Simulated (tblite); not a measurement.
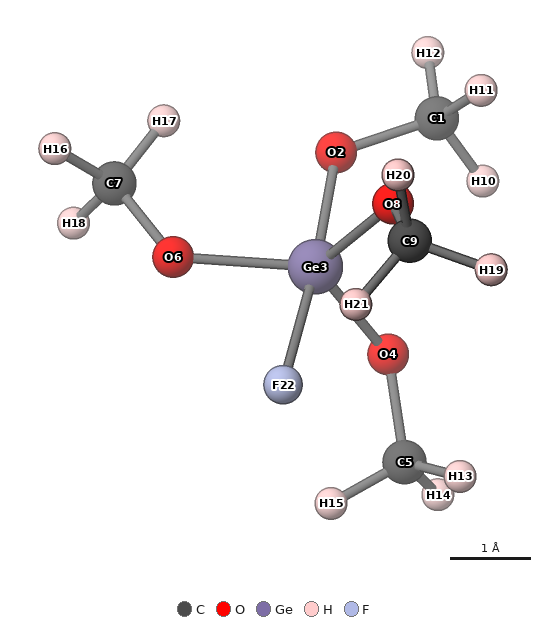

The input geometry (ball-and-stick view, seen at a tilt; atoms are numbered from 1 in the order of the input). Sticks mark near contacts.

# Frequency calculation, with input and output: C4H12FGeO4 (charge −1)

System: C4H12FGeO4, charge −1.
Method: GFN2-xTB harmonic vibrations, gas phase (tblite 0.8.0).

### The input
```
{"job": {"kind": "ir", "xc": "GFN2-xTB", "basis": "xTB"}, "charge": -1, "multiplicity": 1}
C     -0.793381     0.047498     2.361886
O      0.273091    -0.319957     1.550730
Ge     0.227877    -0.076967    -0.283467
O     -1.266193    -1.123379    -0.434406
C     -1.909655    -1.430770    -1.632879
O      1.884872    -0.739202    -0.545869
C      2.735723    -1.240716     0.439546
O     -0.065596     1.716599    -0.080254
C     -0.138367     2.680415    -1.085146
H     -1.718633    -0.458622     2.070318
H     -0.970494     1.127403     2.332582
H     -0.540872    -0.242404     3.391795
H     -2.425349    -0.558965    -2.050264
H     -2.650213    -2.210192    -1.412484
H     -1.212590    -1.800626    -2.386917
H      3.727915    -0.790636     0.305633
H      2.375481    -1.019028     1.442044
H      2.829381    -2.329125     0.332412
H     -1.178831     3.004869    -1.223577
H      0.461667     3.548031    -0.781366
H      0.237119     2.310407    -2.037943
F      0.303380     0.114473    -2.202457
```

The first line tells a small driver script what to run in tblite; the rest is the geometry in Å.

Hardware: 1 CPU thread, shared host.

Launch command:
```bash
OMP_NUM_THREADS=1 python <driver script> task.json out
```

### Output
```
mode    cm-1     km/mol
  1     -31.9      0.08
  2      26.6      0.70
  3      36.4      2.05
  4      42.5      1.99
  5      53.8      1.00
  6      74.6      0.54
  7      84.8      4.63
  8     103.1      0.62
  9     120.3      1.95
 10     131.3      1.20
 11     160.0      5.74
 12     163.4      1.13
 13     217.0      5.44
 14     229.0     17.79
 15     260.9     60.46
 16     271.9      8.14
 17     292.0     34.16
 18     315.6     19.99
 19     328.8     83.33
 20     352.7     40.73
 21     385.7     59.44
 22     406.2     98.08
 23     407.8    187.35
 24     442.4    215.43
 25    1062.9    133.87
 26    1068.2    279.93
 27    1074.4    126.78
 28    1086.1     40.85
 29    1144.8      0.67
 30    1145.4      1.32
 31    1147.2      6.33
 32    1148.9      2.79
 33    1151.0      8.55
 34    1153.0      7.79
 35    1160.5     24.68
 36    1167.3     23.52
 37    1399.7      4.72
 38    1408.4      7.60
 39    1409.2      6.02
 40    1413.1      9.40
 41    1480.9      1.53
 42    1486.4      0.70
 43    1488.0      4.14
 44    1490.2      4.40
 45    1496.4      8.19
 46    1496.7      0.40
 47    1506.5      0.83
 48    1509.6      0.35
 49    2854.6     84.41
 50    2855.8    158.87
 51    2862.3    112.78
 52    2878.7    150.86
 53    2881.4     98.44
 54    2885.1    100.64
 55    2894.4     86.69
 56    2897.8     78.70
 57    2920.6     78.51
 58    2951.6     45.95
 59    2987.2     23.23
 60    2995.8     30.98
ZPE 424.069  H(298)-E 471.508  G(298)-E 310.209 kJ/mol  S 541.00 J/(mol K)
```

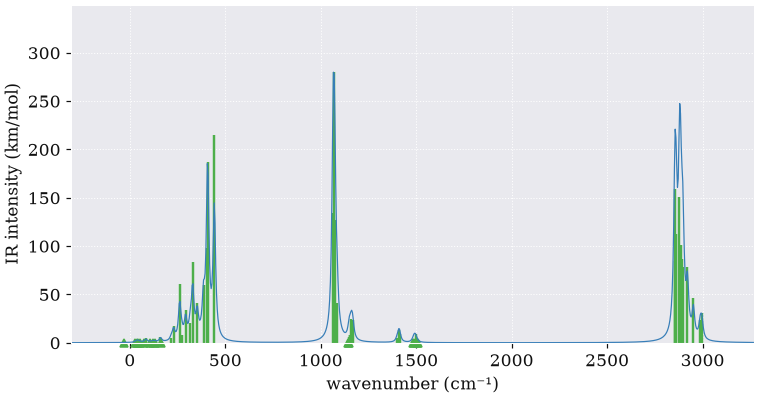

Harmonic infrared spectrum, unscaled: sticks (degenerate modes added up, dark ones marked on the axis) with a Lorentzian envelope of 16 cm⁻¹ full width, scaled to the tallest stick; imaginary modes are drawn at negative wavenumbers. 60 modes from 32i to 2996 cm⁻¹, 1 imaginary beyond 8i (32i cm⁻¹): not a clean minimum; so soft a mode can be a shallow saddle, an incomplete relaxation or noise of the force constants. The strongest line is at 1068 cm⁻¹ (280 km/mol).

### Key numbers

| quantity | value |
| --- | --- |
| outcome | converged |
| total energy | −1031.7374 eV |
| zero-point energy | 101.3550 kcal/mol |
| wall time | 0.91 s |
| peak memory | 0.31 GiB |

Hardware used: one thread of Arm Neoverse V2. The machine was shared with other jobs.
